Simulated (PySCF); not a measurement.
# BFH5Sb: NMR shieldings, spin-spin couplings, relativistic core levels

Aim: compute the NMR shieldings, spin-spin couplings, relativistic core levels of BFH5Sb (`F[BH2-][SbH3+]`).

Computed with PySCF 2.14.0 and routines of our own; the level stands in each step. Atoms count from 0.

## Step 1: The system as given

8 atoms, charge 0, multiplicity 1; geometry from: GFN2-xTB.

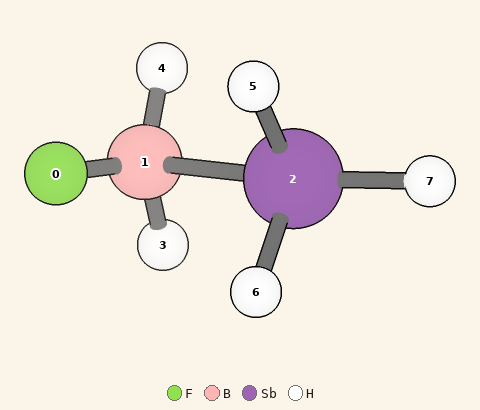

The starting geometry (fluorine green, boron pink, antimony purple, hydrogen white).

## Step 2: Geometry optimisation at PBE0-D3(BJ)/def2-SVP

What the job is given:

```
{"job": {"xc": "PBE0", "basis": "def2-SVP", "d3": "d3bj", "grid": 1, "maxiter": 30, "shake": 0.01, "kind": "geom"}, "charge": 0, "multiplicity": 1}
F      1.580230     0.225670    -1.096960
B      1.534150    -0.088130     0.202130
Sb    -1.041770    -0.031010     0.182060
H      1.787620    -1.212140     0.443570
H      1.790630     0.774810     0.949380
H     -1.519610     1.400170    -0.541510
H     -1.554660    -0.904030    -1.130780
H     -2.521450    -0.184480     0.939650
```

On the command line:

```sh
$ OMP_NUM_THREADS=1 python heavy_run.py task.json out
```

This one command runs all jobs of the session in turn.

Standard output:

```text
step   0  E = -367.70882963  max force = 0.018290
step   1  E = -367.71452612  max force = 0.012412
step   2  E = -367.71530229  max force = 0.001930
step   3  E = -367.71540673  max force = 0.000801
step   4  E = -367.71551569  max force = 0.001794
step   5  E = -367.71565075  max force = 0.002085
step   6  E = -367.71574886  max force = 0.001503
step   7  E = -367.71582584  max force = 0.001236
step   8  E = -367.71587144  max force = 0.001933
step   9  E = -367.71591401  max force = 0.001579
step  10  E = -367.71599096  max force = 0.000745
step  11  E = -367.71604702  max force = 0.001151
step  12  E = -367.71613227  max force = 0.002307
step  13  E = -367.71595405  max force = 0.005110
step  14  E = -367.71618117  max force = 0.003297
step  15  E = -367.71625202  max force = 0.001932
step  16  E = -367.71626327  max force = 0.001279
step  17  E = -367.71631325  max force = 0.000617
step  18  E = -367.71631164  max force = 0.000138
optimisation converged
```

Wall time 35 s (1 thread of Arm Neoverse V2, shared host); peak memory 0.34 GiB.

Relaxation path: (the energy doesn't fall at every step)

```tsv
step	energy from step 0 (eV)	largest force component (eV/Å)
0	0.0000	0.9405
1	-0.1550	0.6383
2	-0.1761	0.0992
3	-0.1790	0.0412
4	-0.1819	0.0923
5	-0.1856	0.1072
6	-0.1883	0.0773
7	-0.1904	0.0636
8	-0.1916	0.0994
9	-0.1928	0.0812
10	-0.1949	0.0383
11	-0.1964	0.0592
12	-0.1987	0.1186
13	-0.1939	0.2628
14	-0.2000	0.1695
15	-0.2020	0.0993
16	-0.2023	0.0658
17	-0.2036	0.0317
18	-0.2036	0.0071
```

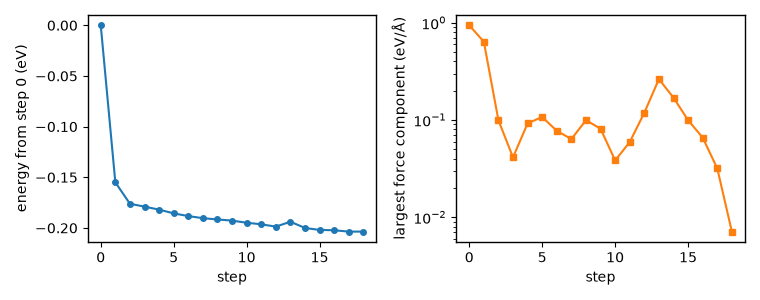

Energy and largest force along the relaxation.

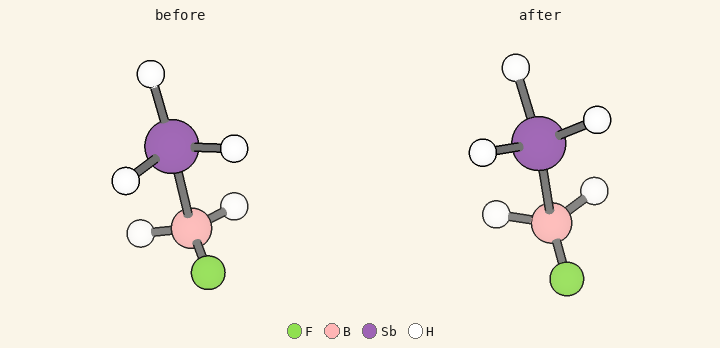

Before and after, at one scale.

Distances of close pairs at the start and the end, largest changes first:

```tsv
bond	before (Å)	after (Å)	change (Å)
B1–Sb2	2.577	2.731	+0.155
Sb2–H6	1.658	1.708	+0.050
B1–H4	1.170	1.214	+0.044
Sb2–H7	1.669	1.706	+0.036
B1–H3	1.177	1.214	+0.036
Sb2–H5	1.673	1.707	+0.034
F0–B1	1.337	1.338	+0.001
```

The final coordinates are the input of the step that follows.

```tsv
at the end point	value
rotational constants (GHz, main isotopes)	23.516, 2.060, 1.974
dipole moment (D)	2.22
```

## Step 3: NMR shieldings: PBE0/pcJ-1 Sb:dyall-v2z, spin–orbit

What the job is given:

```
{"job": {"kind": "hnmr", "xc": "PBE0", "basis": {"default": "pcJ-1", "Sb": "dyall-v2z"}, "rel": "so"}, "charge": 0, "multiplicity": 1}
F      2.275205     0.484320    -1.468075
B      1.825279     0.119201    -0.262219
Sb    -0.890030     0.137789    -0.555870
H      1.831449    -1.063656     0.009196
H      1.756638     0.974378     0.596913
H     -1.809137     1.531810    -0.912343
H     -1.827332    -0.885069    -1.551735
H     -1.764115    -0.229297     0.862233
```

Level: PBE0/pcJ-1 Sb:dyall-v2z GIAO NMR shielding, X2C with spin-orbit coupling, screened-nuclear two-electron part, Gaussian nuclei, gas phase.

Standard output:

```text
spin-free SCF
coarse grid: 30872 points
cycle   1  E = -6608.1104531514  dE = -3.762e-01  |g| = 4.854e-01  |ddm| = 2.122e+00
cycle   2  E = -6608.0699461346  dE =  4.051e-02  |g| = 7.250e-01  |ddm| = 9.911e-01
cycle   3  E = -6608.1461257809  dE = -7.618e-02  |g| = 4.363e-02  |ddm| = 6.015e-01
cycle   4  E = -6608.1464336292  dE = -3.078e-04  |g| = 2.027e-02  |ddm| = 6.619e-02
cycle   5  E = -6608.1465819044  dE = -1.483e-04  |g| = 3.160e-03  |ddm| = 2.822e-02
cycle   6  E = -6608.1465830552  dE = -1.151e-06  |g| = 6.606e-04  |ddm| = 1.927e-03
final grid: 63720 points
cycle   7  E = -6608.1471936978  dE = -3.234e-06  |g| = 3.607e-03  |ddm| = 6.445e-04
cycle   8  E = -6608.1471936926  dE =  5.247e-09  |g| = 5.157e-04  |ddm| = 5.072e-04
cycle   9  E = -6608.1471936815  dE =  1.102e-08  |g| = 5.694e-04  |ddm| = 5.836e-04
cycle  10  E = -6608.1471937184  dE = -3.684e-08  |g| = 7.763e-05  |ddm| = 3.452e-04
cycle  11  E = -6608.1471937191  dE = -7.612e-10  |g| = 4.435e-06  |ddm| = 5.444e-05
converged SCF energy = -6608.1471937191
two-component SCF
cycle   1  E = -6607.4137684652  dE = -6.607e+03  |FDS-SDF| = 1.054e+02
cycle   2  E = -6609.1009817237  dE = -1.687e+00  |FDS-SDF| = 3.492e-01
cycle   3  E = -6609.1015377689  dE = -5.560e-04  |FDS-SDF| = 1.215e-02
cycle   4  E = -6609.1015493293  dE = -1.156e-05  |FDS-SDF| = 6.893e-03
cycle   5  E = -6609.1015515327  dE = -2.203e-06  |FDS-SDF| = 1.400e-03
cycle   6  E = -6609.1015519204  dE = -3.877e-07  |FDS-SDF| = 3.610e-04
cycle   7  E = -6609.1015519647  dE = -4.430e-08  |FDS-SDF| = 1.349e-04
cycle   8  E = -6609.1015519688  dE = -4.143e-09  |FDS-SDF| = 5.397e-05
converged, E = -6609.1015519688

Field gradients (au) and densities at the nuclei (bohr^-3)
atom        Vxx        Vyy        Vzz        centre      nuclear mean
  0 F     -0.1828    -1.2339     1.4167        449.379        449.360
  1 B     -0.0883    -0.3109     0.3992         70.884         70.883
  2 Sb     1.7718     1.7959    -3.5678     206234.828     200363.451
  3 H     -0.0886    -0.1013     0.1899          0.459          0.459
  4 H     -0.0882    -0.1012     0.1893          0.459          0.459
  5 H     -0.0566    -0.0622     0.1188          0.388          0.388
  6 H     -0.0565    -0.0621     0.1186          0.388          0.388
  7 H     -0.0568    -0.0626     0.1194          0.388          0.388
without picture change
  2 Sb                          -3.8607                    442224.696

Core orbital energies (eV)
atom   shell        mean    spread
  2 Sb 1s       -30344.660   0.000
  2 Sb 2s        -4641.883   0.000
  2 Sb 3s         -920.818   0.000
  2 Sb 4s         -156.092   0.000
  2 Sb 5s          -16.978   0.000
  2 Sb 2p1/2     -4339.321   0.000
  2 Sb 2p3/2     -4087.965   0.013
  2 Sb 3p1/2      -796.978   0.000
  2 Sb 3p3/2      -750.088   0.036
  2 Sb 4p1/2      -113.665   0.000
  2 Sb 4p3/2      -104.962   0.086
  2 Sb 3d3/2      -532.084   0.036
  2 Sb 3d5/2      -522.482   0.046
  2 Sb 4d3/2       -37.498   0.106
  2 Sb 4d5/2       -36.223   0.152

Shielding tensors (ppm)
atom      isotropic    diamagn.    paramagn.     s11        s22        s33       span
  0 F       299.04      462.86     -163.83     162.34     200.16     534.62     372.28
  1 B        76.74      188.28     -111.54      64.57      65.78      99.88      35.31
  2 Sb     4136.97     4852.27     -715.30    4023.10    4139.27    4248.53     225.43
  3 H        25.95       28.25       -2.30      22.48      25.05      30.31       7.82
  4 H        25.93       28.29       -2.36      22.38      24.98      30.43       8.05
  5 H        29.73       27.59        2.14      20.40      27.45      41.36      20.96
  6 H        29.74       27.56        2.18      20.36      27.45      41.40      21.04
  7 H        29.72       27.93        1.79      20.69      26.93      41.55      20.86
```

Run time: 81 s. Hardware: 1 thread of Arm Neoverse V2, shared host; peak memory 1.2 GiB.

In short:

```tsv
quantity	value
energy from spin-orbit coupling	-0.9544 Eh
```

The fields below are evaluated on a grid from the run's orbitals.

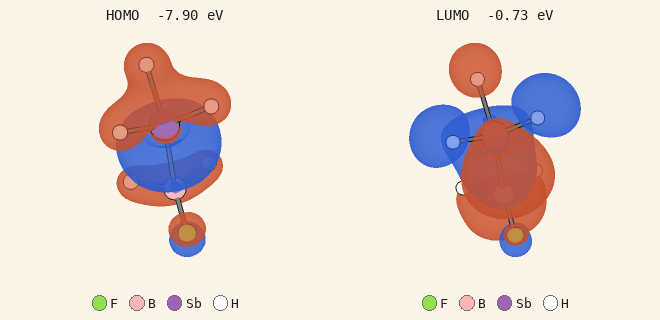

Frontier orbitals at PBE0/dyall-v2z+pcJ-1; each surface holds 70 % of the orbital's density, blue and red mark the sign.

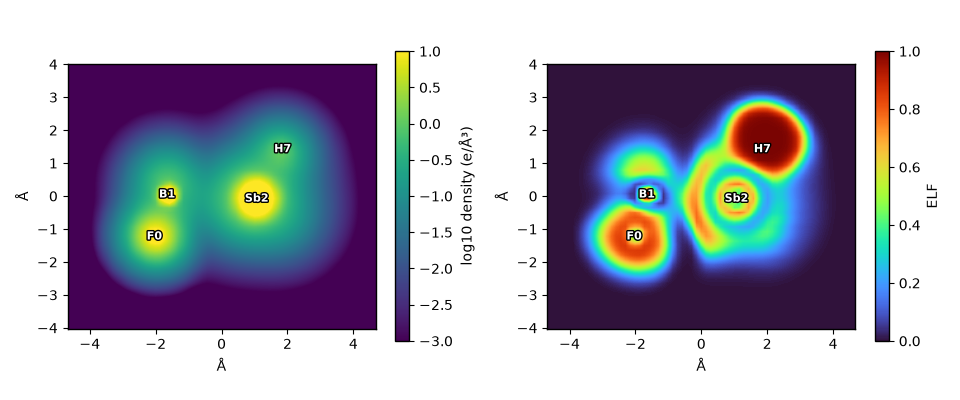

Density (left) and ELF (right) in a plane through or near 4 of the atoms.

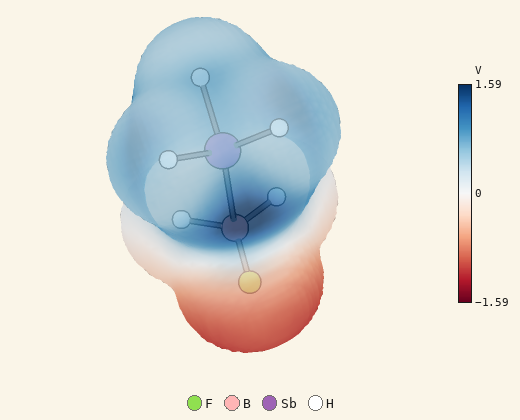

The potential that a unit positive charge feels on the 0.002 e/bohr³ surface, from -1.06 V near F0 to 1.59 V near H6.

## Step 4: Spin-spin couplings: PBE0/pcJ-1 Sb:dyall-v2z, spin–orbit

The job, as its differences from that of step 3:

```diff
@@ -1,2 +1,2 @@
-{"job": {"kind": "hnmr", "xc": "PBE0", "basis": {"default": "pcJ-1", "Sb": "dyall-v2z"}, "rel": "so"}, "charge": 0, "multiplicity": 1}
+{"job": {"kind": "hj", "xc": "PBE0", "basis": {"default": "pcJ-1", "Sb": "dyall-v2z"}, "rel": "so", "atoms": [2]}, "charge": 0, "multiplicity": 1}
 F      2.275205     0.484320    -1.468075
```

Method: PBE0/pcJ-1 Sb:dyall-v2z indirect spin-spin coupling, X2C with spin-orbit coupling, screened-nuclear two-electron part, Gaussian nuclei, gas phase.

Standard output:

```text
spin-free SCF
coarse grid: 30872 points
cycle   1  E = -6608.1104531514  dE = -3.762e-01  |g| = 4.854e-01  |ddm| = 2.122e+00
cycle   2  E = -6608.0699461346  dE =  4.051e-02  |g| = 7.250e-01  |ddm| = 9.911e-01
cycle   3  E = -6608.1461257809  dE = -7.618e-02  |g| = 4.363e-02  |ddm| = 6.015e-01
cycle   4  E = -6608.1464336292  dE = -3.078e-04  |g| = 2.027e-02  |ddm| = 6.619e-02
cycle   5  E = -6608.1465819044  dE = -1.483e-04  |g| = 3.160e-03  |ddm| = 2.822e-02
cycle   6  E = -6608.1465830552  dE = -1.151e-06  |g| = 6.606e-04  |ddm| = 1.927e-03
final grid: 63720 points
cycle   7  E = -6608.1471936978  dE = -3.234e-06  |g| = 3.607e-03  |ddm| = 6.445e-04
cycle   8  E = -6608.1471936926  dE =  5.247e-09  |g| = 5.157e-04  |ddm| = 5.072e-04
cycle   9  E = -6608.1471936815  dE =  1.102e-08  |g| = 5.694e-04  |ddm| = 5.836e-04
cycle  10  E = -6608.1471937184  dE = -3.684e-08  |g| = 7.763e-05  |ddm| = 3.452e-04
cycle  11  E = -6608.1471937191  dE = -7.612e-10  |g| = 4.435e-06  |ddm| = 5.444e-05
converged SCF energy = -6608.1471937191
two-component SCF
cycle   1  E = -6607.4137684652  dE = -6.607e+03  |FDS-SDF| = 1.054e+02
cycle   2  E = -6609.1009817237  dE = -1.687e+00  |FDS-SDF| = 3.492e-01
cycle   3  E = -6609.1015377689  dE = -5.560e-04  |FDS-SDF| = 1.215e-02
cycle   4  E = -6609.1015493293  dE = -1.156e-05  |FDS-SDF| = 6.893e-03
cycle   5  E = -6609.1015515327  dE = -2.203e-06  |FDS-SDF| = 1.400e-03
cycle   6  E = -6609.1015519204  dE = -3.877e-07  |FDS-SDF| = 3.610e-04
cycle   7  E = -6609.1015519647  dE = -4.430e-08  |FDS-SDF| = 1.349e-04
cycle   8  E = -6609.1015519688  dE = -4.143e-09  |FDS-SDF| = 5.397e-05
converged, E = -6609.1015519688

Indirect spin-spin couplings
  i        j     bonds      J/Hz   K/1e19 T2/J   anisotropy/Hz
  2 121Sb   0  19F    2      324.91      119.30      1396.8
  2 121Sb   1  11B    1      -42.03      -45.27       109.2
  2 121Sb   3   1H    2       76.22       26.34        57.3
  2 121Sb   4   1H    2       77.74       26.87        59.4
  2 121Sb   5   1H    1       82.29       28.44       696.2
  2 121Sb   6   1H    1       72.59       25.09       695.9
  2 121Sb   7   1H    1      111.45       38.52       699.6
```

Wall time 60 s (1 thread of Arm Neoverse V2, shared host); peak memory 0.83 GiB.

Key values:

```tsv
quantity	value
energy from spin-orbit coupling	-0.9544 Eh
```

## Step 5: Relativistic core levels: PBE0/pcJ-1 Sb:dyall-v2z, spin–orbit

The job, as its differences from that of step 4:

```diff
@@ -1,2 +1,2 @@
-{"job": {"kind": "hj", "xc": "PBE0", "basis": {"default": "pcJ-1", "Sb": "dyall-v2z"}, "rel": "so", "atoms": [2]}, "charge": 0, "multiplicity": 1}
+{"job": {"kind": "hxps", "xc": "PBE0", "basis": {"default": "pcJ-1", "Sb": "dyall-v2z"}, "rel": "so", "holes": [[2, "3d"]]}, "charge": 0, "multiplicity": 1}
 F      2.275205     0.484320    -1.468075
```

Method: PBE0/pcJ-1 Sb:dyall-v2z core ionisation, delta-SCF with one localised hole, X2C with spin-orbit coupling, screened-nuclear two-electron part, Gaussian nuclei, gas phase.

Standard output:

```text
spin-free SCF
coarse grid: 30872 points
cycle   1  E = -6608.1104531514  dE = -3.762e-01  |g| = 4.854e-01  |ddm| = 2.122e+00
cycle   2  E = -6608.0699461346  dE =  4.051e-02  |g| = 7.250e-01  |ddm| = 9.911e-01
cycle   3  E = -6608.1461257809  dE = -7.618e-02  |g| = 4.363e-02  |ddm| = 6.015e-01
cycle   4  E = -6608.1464336292  dE = -3.078e-04  |g| = 2.027e-02  |ddm| = 6.619e-02
cycle   5  E = -6608.1465819044  dE = -1.483e-04  |g| = 3.160e-03  |ddm| = 2.822e-02
cycle   6  E = -6608.1465830552  dE = -1.151e-06  |g| = 6.606e-04  |ddm| = 1.927e-03
final grid: 63720 points
cycle   7  E = -6608.1471936978  dE = -3.234e-06  |g| = 3.607e-03  |ddm| = 6.445e-04
cycle   8  E = -6608.1471936926  dE =  5.247e-09  |g| = 5.157e-04  |ddm| = 5.072e-04
cycle   9  E = -6608.1471936815  dE =  1.102e-08  |g| = 5.694e-04  |ddm| = 5.836e-04
cycle  10  E = -6608.1471937184  dE = -3.684e-08  |g| = 7.763e-05  |ddm| = 3.452e-04
cycle  11  E = -6608.1471937191  dE = -7.612e-10  |g| = 4.435e-06  |ddm| = 5.444e-05
converged SCF energy = -6608.1471937191
two-component SCF
cycle   1  E = -6607.4137684652  dE = -6.607e+03  |FDS-SDF| = 1.054e+02
cycle   2  E = -6609.1009817237  dE = -1.687e+00  |FDS-SDF| = 3.492e-01
cycle   3  E = -6609.1015377689  dE = -5.560e-04  |FDS-SDF| = 1.215e-02
cycle   4  E = -6609.1015493293  dE = -1.156e-05  |FDS-SDF| = 6.893e-03
cycle   5  E = -6609.1015515327  dE = -2.203e-06  |FDS-SDF| = 1.400e-03
cycle   6  E = -6609.1015519204  dE = -3.877e-07  |FDS-SDF| = 3.610e-04
cycle   7  E = -6609.1015519647  dE = -4.430e-08  |FDS-SDF| = 1.349e-04
cycle   8  E = -6609.1015519688  dE = -4.143e-09  |FDS-SDF| = 5.397e-05
converged, E = -6609.1015519688

Field gradients (au) and densities at the nuclei (bohr^-3)
atom        Vxx        Vyy        Vzz        centre      nuclear mean
  0 F     -0.1828    -1.2339     1.4167        449.379        449.360
  1 B     -0.0883    -0.3109     0.3992         70.884         70.883
  2 Sb     1.7718     1.7959    -3.5678     206234.828     200363.451
  3 H     -0.0886    -0.1013     0.1899          0.459          0.459
  4 H     -0.0882    -0.1012     0.1893          0.459          0.459
  5 H     -0.0566    -0.0622     0.1188          0.388          0.388
  6 H     -0.0565    -0.0621     0.1186          0.388          0.388
  7 H     -0.0568    -0.0626     0.1194          0.388          0.388
without picture change
  2 Sb                          -3.8607                    442224.696

Core orbital energies (eV)
atom   shell        mean    spread
  2 Sb 1s       -30344.660   0.000
  2 Sb 2s        -4641.883   0.000
  2 Sb 3s         -920.818   0.000
  2 Sb 4s         -156.092   0.000
  2 Sb 5s          -16.978   0.000
  2 Sb 2p1/2     -4339.321   0.000
  2 Sb 2p3/2     -4087.965   0.013
  2 Sb 3p1/2      -796.978   0.000
  2 Sb 3p3/2      -750.088   0.036
  2 Sb 4p1/2      -113.665   0.000
  2 Sb 4p3/2      -104.962   0.086
  2 Sb 3d3/2      -532.084   0.036
  2 Sb 3d5/2      -522.482   0.046
  2 Sb 4d3/2       -37.498   0.106
  2 Sb 4d5/2       -36.223   0.152

hole in 3d5/2 of atom 2
cycle   1  E = -6588.8074154898  dE = -6.589e+03  |FDS-SDF| = 4.522e+00
cycle   2  E = -6588.9819142413  dE = -1.745e-01  |FDS-SDF| = 3.535e+00
cycle   3  E = -6589.4802881015  dE = -4.984e-01  |FDS-SDF| = 1.515e-01
cycle   4  E = -6589.4823779142  dE = -2.090e-03  |FDS-SDF| = 8.684e-02
cycle   5  E = -6589.4834656519  dE = -1.088e-03  |FDS-SDF| = 2.629e-02
cycle   6  E = -6589.4835566180  dE = -9.097e-05  |FDS-SDF| = 2.254e-03
cycle   7  E = -6589.4835583773  dE = -1.759e-06  |FDS-SDF| = 6.070e-04
cycle   8  E = -6589.4835585464  dE = -1.691e-07  |FDS-SDF| = 1.292e-04
cycle   9  E = -6589.4835585628  dE = -1.639e-08  |FDS-SDF| = 4.704e-05
converged, E = -6589.4835585628

Core binding energies (eV)
atom   line    delta-SCF   -orbital   splitting
  2 Sb 3d5/2     533.846     522.48     9.602
```

Wall time 45 s (1 thread of Arm Neoverse V2, shared host); peak memory 0.97 GiB.

From this job:

```tsv
quantity	value
energy from spin-orbit coupling	-0.9544 Eh
```

## Step 6: NMR shieldings: PBE0/pcJ-1 Sb:dyall-v2z, spin-free

The job, as its differences from that of step 5:

```diff
@@ -1,2 +1,2 @@
-{"job": {"kind": "hxps", "xc": "PBE0", "basis": {"default": "pcJ-1", "Sb": "dyall-v2z"}, "rel": "so", "holes": [[2, "3d"]]}, "charge": 0, "multiplicity": 1}
+{"job": {"kind": "hnmr", "xc": "PBE0", "basis": {"default": "pcJ-1", "Sb": "dyall-v2z"}, "rel": "sf"}, "charge": 0, "multiplicity": 1}
 F      2.275205     0.484320    -1.468075
```

Method: PBE0/pcJ-1 Sb:dyall-v2z GIAO NMR shielding, spin-free X2C, Gaussian nuclei, gas phase.

Standard output:

```text
spin-free SCF
coarse grid: 30872 points
cycle   1  E = -6608.1104531514  dE = -3.762e-01  |g| = 4.854e-01  |ddm| = 2.122e+00
cycle   2  E = -6608.0699461346  dE =  4.051e-02  |g| = 7.250e-01  |ddm| = 9.911e-01
cycle   3  E = -6608.1461257809  dE = -7.618e-02  |g| = 4.363e-02  |ddm| = 6.015e-01
cycle   4  E = -6608.1464336292  dE = -3.078e-04  |g| = 2.027e-02  |ddm| = 6.619e-02
cycle   5  E = -6608.1465819044  dE = -1.483e-04  |g| = 3.160e-03  |ddm| = 2.822e-02
cycle   6  E = -6608.1465830552  dE = -1.151e-06  |g| = 6.606e-04  |ddm| = 1.927e-03
final grid: 63720 points
cycle   7  E = -6608.1471936978  dE = -3.234e-06  |g| = 3.607e-03  |ddm| = 6.445e-04
cycle   8  E = -6608.1471936926  dE =  5.247e-09  |g| = 5.157e-04  |ddm| = 5.072e-04
cycle   9  E = -6608.1471936815  dE =  1.102e-08  |g| = 5.694e-04  |ddm| = 5.836e-04
cycle  10  E = -6608.1471937184  dE = -3.684e-08  |g| = 7.763e-05  |ddm| = 3.452e-04
cycle  11  E = -6608.1471937191  dE = -7.612e-10  |g| = 4.435e-06  |ddm| = 5.444e-05
converged SCF energy = -6608.1471937191
check of the scalar solution
cycle   1  E = -6608.1471937192  dE = -6.608e+03  |FDS-SDF| = 4.435e-06
cycle   2  E = -6608.1471937192  dE = -3.638e-11  |FDS-SDF| = 5.175e-06
converged, E = -6608.1471937192

Field gradients (au) and densities at the nuclei (bohr^-3)
atom        Vxx        Vyy        Vzz        centre      nuclear mean
  0 F     -0.1832    -1.2337     1.4168        449.379        449.360
  1 B     -0.0883    -0.3109     0.3992         70.884         70.883
  2 Sb     1.7656     1.7896    -3.5553     206099.231     200227.746
  3 H     -0.0886    -0.1013     0.1899          0.459          0.459
  4 H     -0.0882    -0.1012     0.1893          0.459          0.459
  5 H     -0.0566    -0.0623     0.1189          0.388          0.388
  6 H     -0.0565    -0.0622     0.1187          0.388          0.388
  7 H     -0.0569    -0.0626     0.1195          0.388          0.388
without picture change
  2 Sb                          -3.8477                    442239.627

Core orbital energies (eV)
atom   shell        mean    spread
  2 Sb 1s       -30346.139   0.000
  2 Sb 2s        -4642.218   0.000
  2 Sb 3s         -920.917   0.000
  2 Sb 4s         -156.121   0.000
  2 Sb 5s          -16.985   0.000
  2 Sb 2p        -4168.601   0.019
  2 Sb 3p         -765.181   0.054
  2 Sb 4p         -107.765   0.127
  2 Sb 3d         -526.367   0.051
  2 Sb 4d          -36.745   0.192

Shielding tensors (ppm)
atom      isotropic    diamagn.    paramagn.     s11        s22        s33       span
  0 F       294.77      465.99     -171.22     157.64     196.45     530.23     372.58
  1 B        75.39      188.77     -113.39      62.80      64.58      98.78      35.98
  2 Sb     3255.32     5275.79    -2020.47    3207.18    3252.42    3306.36      99.19
  3 H        26.12       28.25       -2.13      22.56      25.44      30.35       7.78
  4 H        26.11       28.29       -2.18      22.48      25.38      30.47       7.99
  5 H        27.46       27.85       -0.39      19.56      20.21      42.62      23.06
  6 H        27.46       27.82       -0.36      19.53      20.19      42.66      23.14
  7 H        27.69       28.14       -0.45      19.74      20.55      42.79      23.05
```

It took 24 s on 1 thread of Arm Neoverse V2, shared host; peak memory 1.1 GiB.

(Continued in part 2 of 2.)
